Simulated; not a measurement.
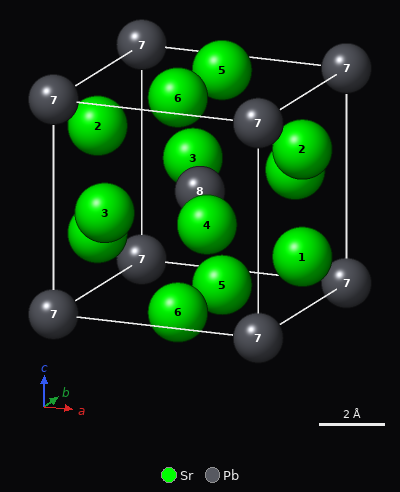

*The structure as given in the input (spheres-only view of the cell of the calculation, seen slightly off an axis; atoms are numbered from 1 in the order of the input).*

# Single-point calculation of Sr$_{3}$Pb

The run: single-point calculation of Sr$_{3}$Pb (Pm-3n, 8 atoms in the cell). Method and program: DFT, revPBE, plane waves, PAW, no spin polarisation.

The structure was made by swapping elements on the sites of another compound; it need not be a known phase. Figures and captions count atoms from 1; the log counts them from 0 in places.

**What the program printed**
```
Engine: dft, aarch64-unknown-linux-gnu
Pseudopotentials: kind: paw
Pseudopotential: Sr, paw, valence charge 10, recommended cutoff 420 eV (normal), Sr.paw
Pseudopotential: Pb, paw, valence charge 14, recommended cutoff 420 eV (normal), Pb.paw
Functional definition: revPBE
  parameter kappa = 1.245
  parameter beta = 0.06672455060314922
  exchange = pbe_x(kappa = kappa, mu = beta*pi^2/3)
  correlation = pbe_c(beta = beta)
Crystal: 8 atoms, lattice volume = 327.112 Å³
Basis set: ecut = 420 eV, 6403 PW (Γ), exchange–correlation on 96×96×96 points (8 copies of the dense FFT grid, shifted against one another)
Bands: 53, of which v1, the nominal top of the filled ones, is band 44 counted from 1 (43 counted from 0)
Symmetry: 48 space group operations
Space group: Pm-3n (ITA 223), of the structure as read, at distance tolerance 6.9e-5 Å
k-points: 20 of 216
Non-local potential: Sr, projectors of the file, l = 0: 3, l = 1: 2, l = 2: 2
Non-local potential: Pb, projectors of the file, l = 0: 2, l = 1: 2, l = 2: 2, l = 3: 2
PAW form: soft (Blöchl's): semilocal exchange-correlation on the pseudo side does not see the compensation charge
PAW frozen core: Sr, regenerated for the run's functional, and the local potential with it (the file was generated under x = pbe(κ = 0.804, μ = 0.2195149727645171), c = pbe(β = 0.06672455060314922))
PAW frozen core: Pb, regenerated for the run's functional, and the local potential with it (the file was generated under x = pbe(κ = 0.804, μ = 0.2195149727645171), c = pbe(β = 0.06672455060314922))
PAW one-centre angular grid: Sr, 110 points (default); XC on 64 Gauss nodes
PAW one-centre angular grid: Pb, 590 points (default); XC on 64 Gauss nodes
Initial density: superposition of atomic densities (neutral atoms: chi_scale 0, normalization atom), corrected by the library's trained network
Initial wavefunctions: pseudopotential atomic-orbital guess
Functional: x = revpbe(κ = 1.245, μ = 0.2195149727645171), c = pbe(β = 0.06672455060314922)
SCF iter   1: F=—  HF=-45130.073683 eV  |F-HF|=—  |Δ(HF+E_count)|=         —  Δρ=2.12e-3  dr2=3.33e-2  ethr=1.77e-3  ⟨swp⟩=13.9  Hψ=6629  notcnv=0
preconditioner: auto → Kerker (q_TF=auto, 2.192 Å⁻¹)  [metal: Δε(μ)=0.018 eV  Ē_g=3.580 eV  σ=0.100 eV  W_gap=0.10  n_scr=56 (ndim 8)  ℏωp=9.2 eV  f_vac=0.000  D(μ)=11.50/eV (n_scr^D=80)]
SCF iter   2: F=—  HF=-45130.074635 eV  |F-HF|=—  |Δ(HF+E_count)|=   9.52e-4  Δρ=1.41e-3  dr2=1.70e-2  ethr=3.78e-5  ⟨swp⟩=1.9  Hψ=1552  notcnv=0  defer=2
SCF iter   3: F=—  HF=-45130.072018 eV  |F-HF|=—  |Δ(HF+E_count)|=   2.62e-3  Δρ=2.94e-4  dr2=2.90e-4  ethr=1.93e-5  ⟨swp⟩=2.6  Hψ=1252  notcnv=0  defer=2
SCF iter   4: F=—  HF=-45130.072069 eV  |F-HF|=—  |Δ(HF+E_count)|=   5.10e-5  Δρ=1.26e-4  dr2=6.74e-5  ethr=3.30e-7  ⟨swp⟩=2.1  Hψ=1822  notcnv=0  defer=2
SCF iter   5: F=—  HF=-45130.072135 eV  |F-HF|=—  |Δ(HF+E_count)|=   6.61e-5  Δρ=2.52e-5  dr2=3.44e-6  ethr=7.66e-8  ⟨swp⟩=2.3  Hψ=1447  notcnv=0  defer=2
SCF iter   6: F=—  HF=-45130.072136 eV  |F-HF|=—  |Δ(HF+E_count)|=   9.64e-7  Δρ=6.28e-6  dr2=1.51e-7  ethr=3.91e-9  ⟨swp⟩=2.7  Hψ=1971  notcnv=0  defer=2
SCF iter   7: F=-45130.072136 eV  HF=-45130.072136 eV  |F-HF|=2.49e-9  |Δ(HF+E_count)|=   4.03e-8  Δρ=2.00e-6  dr2=1.92e-8  ethr=1.14e-10  ⟨swp⟩=11.3  Hψ=5100  notcnv=0
SCF 1 converged in 7 iterations: F = -45130.072136 eV  dr2 = 1.92e-8
  greatest PAW one-centre occupation: 0.988 electrons in one spin orbital (limit 2), on the Sr atom at site 5 (counted from 0), in its partial waves of l = 0
```

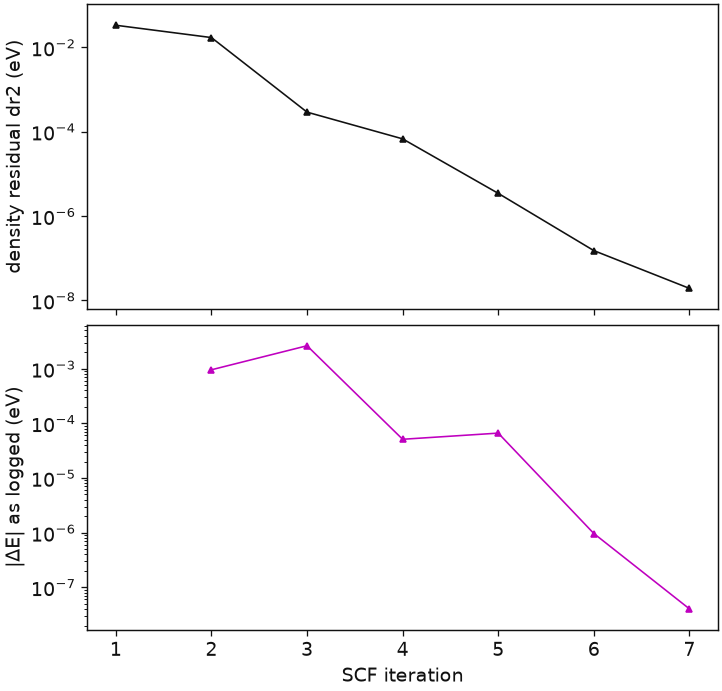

*Convergence of the self-consistent field: density residual dr2 and size of the energy change against the SCF iteration.*

The residual falls at every step.

```
SCF converged after 7 iterations
Free energy (F): -45130.072136 eV
Harris-Foulkes:  -45130.072136 eV  (|F-HF|=2.49e-9)
Internal energy: -45130.016953 eV  (E = F + TS)
E sigma→0 (E₀):  -45130.044545 eV
Entropy (-TS):   -0.055183 eV (-6.898 meV/atom)
Fermi energy:    7.475169 eV
--- Per-component energies (eV) ---
  E_band       = -820.299522
  E_kinetic    = 2042.732755
  E_local      = -6712.996121  (includes V_loc(G=0)·N_el)
  E_nonlocal   = 1908.597383
  E_hartree    = 2044.671333
  E_xc         = -1476.175400
  E_vxc        = -1227.039645  (∫ρ·V_xc dr)
  E_paw        = -37033.579074  (= ΣΔE_a)
  E_vpaw       = -920.939323  (= ΣTr[D̂ρ^β])
  E_aug_tail   = 0.000090  (compensation charges beyond the density's cutoff)
  E_ewald      = -5903.090679
  E_core_change = -0.177240  (= ΣΔE_core)
  E_smearing   = -0.055183  (= −TS)
  E_closure    = 0.000000  (closes the sum)
  Σ components = -45130.072136   (vs F -45130.072136, Δ=0.00e0)
--- Forces (eV/Å), atoms counted from 1 ---
  atom   1  Sr     0.00000000     0.00000000     0.00000000
  atom   2  Sr     0.00000000     0.00000000     0.00000000
  atom   3  Sr     0.00000000     0.00000000     0.00000000
  atom   4  Sr     0.00000000    -0.00000000     0.00000000
  atom   5  Sr    -0.00000000     0.00000000     0.00000000
  atom   6  Sr     0.00000000     0.00000000     0.00000000
  atom   7  Pb     0.00000000     0.00000000    -0.00000000
  atom   8  Pb     0.00000000    -0.00000000     0.00000000
  max |Σ_I F_I| component: 1.39e-17 eV/Å
--- Stress (GPa, compression-positive) ---
        1.212472      -0.000000       0.000000
       -0.000000       1.212472       0.000000
        0.000000       0.000000       1.212472
  P = ⅓ Tr σ = 1.2125 GPa (12.125 kbar)
--- Band table (eV; the first three rows and the last of 20) ---
  k-point 0: bands = ["-28.9085", "-28.8918", "-28.8918", "-28.8295", "-28.8295", "-28.8295", "-11.3660", "-11.3660", "-11.3018", "-10.9702", "-10.9702", "-10.9702", "-10.8257", "-10.8257", "-10.8257", "-10.8188", "-10.8188", "-10.8188", "-10.7814", "-10.7814", "-10.7814", "-10.6188", "-10.6188", "-10.6188", "-8.8923", "-8.8923", "-8.8880", "-8.8880", "-8.8854", "-8.8854", "-8.8854", "-8.8846", "-8.8846", "-8.8846", "-0.6817", "-0.3907", "5.7053", "5.8058", "5.8058", "5.8058", "6.3747", "6.3747", "6.3747", "6.6337", "6.6337", "7.4717", "7.4717", "7.4717", "8.7063", "8.7063", "8.7063", "8.7320", "8.8564"]
  k-point 1: bands = ["-28.9065", "-28.8926", "-28.8886", "-28.8341", "-28.8295", "-28.8295", "-11.3638", "-11.3458", "-11.2805", "-10.9690", "-10.9690", "-10.9595", "-10.8386", "-10.8386", "-10.8293", "-10.8227", "-10.8033", "-10.8033", "-10.7846", "-10.7846", "-10.7844", "-10.6707", "-10.6191", "-10.6191", "-8.8920", "-8.8916", "-8.8882", "-8.8879", "-8.8861", "-8.8861", "-8.8854", "-8.8848", "-8.8848", "-8.8847", "-0.6490", "-0.3972", "5.3355", "5.5151", "5.8446", "5.8446", "6.3750", "6.3750", "6.6344", "6.8874", "7.0656", "7.4896", "7.4896", "7.6110", "8.7034", "8.7034", "8.7184", "8.7412", "8.8921"]
  k-point 2: bands = ["-28.9023", "-28.8949", "-28.8784", "-28.8463", "-28.8295", "-28.8295", "-11.3578", "-11.3411", "-11.1688", "-10.9668", "-10.9668", "-10.9311", "-10.8584", "-10.8469", "-10.8469", "-10.8147", "-10.8086", "-10.7954", "-10.7954", "-10.7925", "-10.7851", "-10.7851", "-10.6195", "-10.6195", "-8.8912", "-8.8903", "-8.8884", "-8.8879", "-8.8879", "-8.8878", "-8.8852", "-8.8849", "-8.8849", "-8.8848", "-0.5688", "-0.4238", "4.9748", "5.1067", "5.9224", "5.9224", "6.3841", "6.3841", "7.0582", "7.2953", "7.5275", "7.5275", "7.7773", "7.8623", "8.6646", "8.6646", "8.7449", "8.7586", "8.7649"]
  k-point 19: bands = ["-28.8636", "-28.8636", "-28.8636", "-28.8636", "-28.8636", "-28.8636", "-11.0074", "-11.0074", "-11.0074", "-11.0074", "-11.0074", "-11.0074", "-10.9403", "-10.9403", "-10.8354", "-10.8354", "-10.8354", "-10.8354", "-10.8354", "-10.8354", "-10.8065", "-10.8065", "-10.8065", "-10.8065", "-8.8887", "-8.8887", "-8.8887", "-8.8887", "-8.8887", "-8.8887", "-8.8873", "-8.8873", "-8.8873", "-8.8873", "-0.3876", "-0.3876", "5.4914", "5.4914", "5.4914", "5.4914", "5.4914", "5.4914", "8.0261", "8.0261", "8.0261", "8.0261", "8.0261", "8.0261", "9.2924", "9.2924", "9.2924", "9.2924", "9.2924"]
```

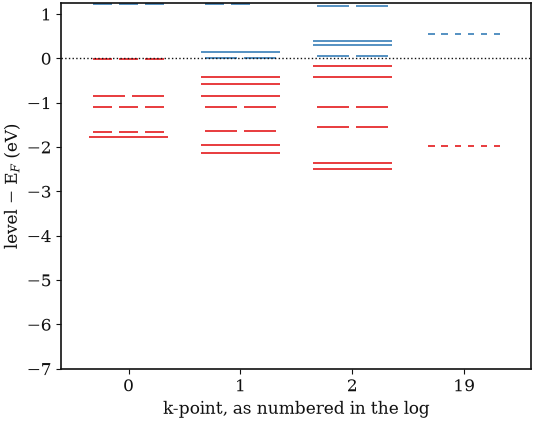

*Kohn–Sham levels near the Fermi level (dotted) at the few k-points that the log prints; levels within 0.02 eV of each other stand side by side.*

The system is metallic on the full mesh.

The run was set up as follows.

**Input file**
```yaml
crystal:
  lattice:
    - [6.890207788, 0.0, 0.0]
    - [0.0, 6.890207788, 0.0]
    - [0.0, 0.0, 6.890207788]
  atoms:
    - { symbol: Sr, position: [0.0, 0.5, 0.25] }
    - { symbol: Sr, position: [0.0, 0.5, 0.75] }
    - { symbol: Sr, position: [0.25, 0.0, 0.5] }
    - { symbol: Sr, position: [0.75, 0.0, 0.5] }
    - { symbol: Sr, position: [0.5, 0.75, 0.0] }
    - { symbol: Sr, position: [0.5, 0.25, 0.0] }
    - { symbol: Pb, position: [0.0, 0.0, 0.0] }
    - { symbol: Pb, position: [0.5, 0.5, 0.5] }
basis:
  xc_grid: 2
kpoints:
  mp_grid: { grid: [6, 6, 6] }
hamiltonian:
  xc: revpbe
scf:
  occupations: { method: gaussian, width: 0.1 }
output:
  forces: true
  eigenvalues: true
  stress: true
```

Launched with:
```bash
dft run input.yaml --threads 1 --pin off --max-ram 2560MiB --backend cpu --events-out ev --progress --plain --runs-dir out
```

**Results in brief**

```tsv
quantity	value
outcome	converged
space group (tolerance 0.01 Å)	Pm-3n (223)
electrons treated	88
free energy	−45130.0721 eV
Fermi energy	7.475 eV
gap on the k-point mesh	none (metallic)
pressure	1.21 GPa
largest force (length of the vector)	under 0.001 eV/Å
hardware	1 thread of Arm Neoverse V1, 24 GiB of memory available, shared host
wall time	21 s
peak memory	0.6 GiB
```

**Notes**

Settings chosen away from the usual ones: hamiltonian.xc set to revpbe (from r2scan); basis.xc_grid set to 2; basis.ecutwfc removed. Spin–orbit coupling is left out, which matters for Pb.
